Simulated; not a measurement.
In doubt: masses and optical values from hybrid runs of this build are listed as unsure (in some of the runs), which bears on the screening that GW takes from such a start.

The crystal is BAs (honeycomb bilayer).

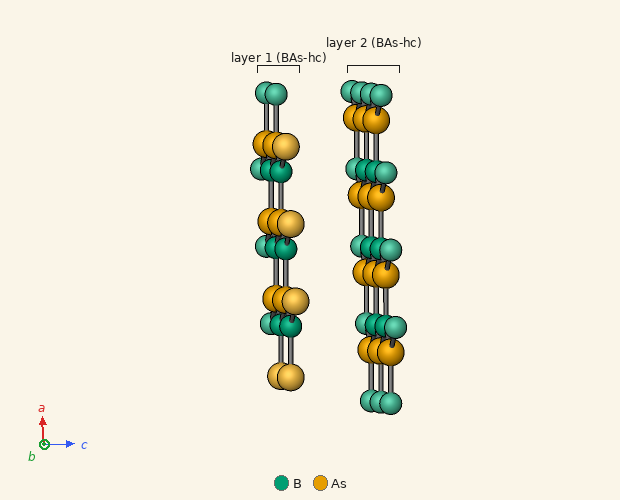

The structure (boron teal, arsenic orange). 3×2×1 cells are drawn. Some periodic images of atoms are drawn too.

The cell holds 4 atoms: 2 B and 2 As. Its edges and angles: a = 3.372 Å, b = 3.372 Å, c = 30.500 Å, α = 90.0°, β = 90.0°, γ = 120.0°. Regions: layer 1 (BAs-hc), 2 atoms (1 B and 1 As); layer 2 (BAs-hc), 2 atoms (1 B and 1 As). Vacuum lies along c.

```xyz
4
Lattice="3.3724 0.0000 0.0000 -1.6862 2.9206 0.0000 0.0000 0.0000 30.5000" Properties=species:S:1:pos:R:3
B     0.0000    1.9471   13.4260
As    1.6862    0.9735   13.4280
B     0.0000    1.9471   17.0740
As    0.0000    0.0000   17.0720
```

The structure was relaxed with PBE-D3(BJ). The runs that relaxed it are not among those shown.

Gaps computed with an electronic-structure code without a self-energy: HSE06 0.63 eV.

Q: Estimate the G0W0@HSE06 gap with 6×6×1 mesh, 205 empty bands, screening to 45 eV, PAW set soft_1 files.

About 0.64 eV: on its mesh the run moves the gap from 0.63 eV by +0.01 eV. Bands and cutoff are finite, so the gap is not at the basis limit. The miss can reach some tenths of an eV and take either sign; the mesh is an error of its own. The mesh in the plane is coarse for a sheet; gap and any exciton binding can still move on denser ones. The many-body steps are scalar-relativistic: spin-orbit coupling is not in them.

What the underlying runs cost (HSE06, BAs, 4 atoms, k-mesh 6×6×1, cutoff 420 eV), all on 4 threads of Arm Neoverse V1, shared host:

| run | empty bands | screening cutoff | frequencies | wall time |
| --- | --- | --- | --- | --- |
| SCF and bands | – | – | – | 55 s |
| G0W0 | 205 | 45 eV | contour deformation | 3.6 min |

[Paths, hosts, dates, memory and timing lines, banners, echoed tables and standing remarks are left out of the program output.]

[Logs are printed without paths, hosts, clocks, repeated set-up lines and the standing remarks that a program may print on its own settings, such as how far it seeks lower states.]

[Runs of the session that timed out or met a known fault of the program may be left out.]

[Cells called generated may have been cut or substituted from an entry of the Crystallography Open Database or the Materials Project.]

[Hosts, paths, dates, database ids (printed as entryN), source tags and the programs' standing remarks are cut or masked in the printed files.]
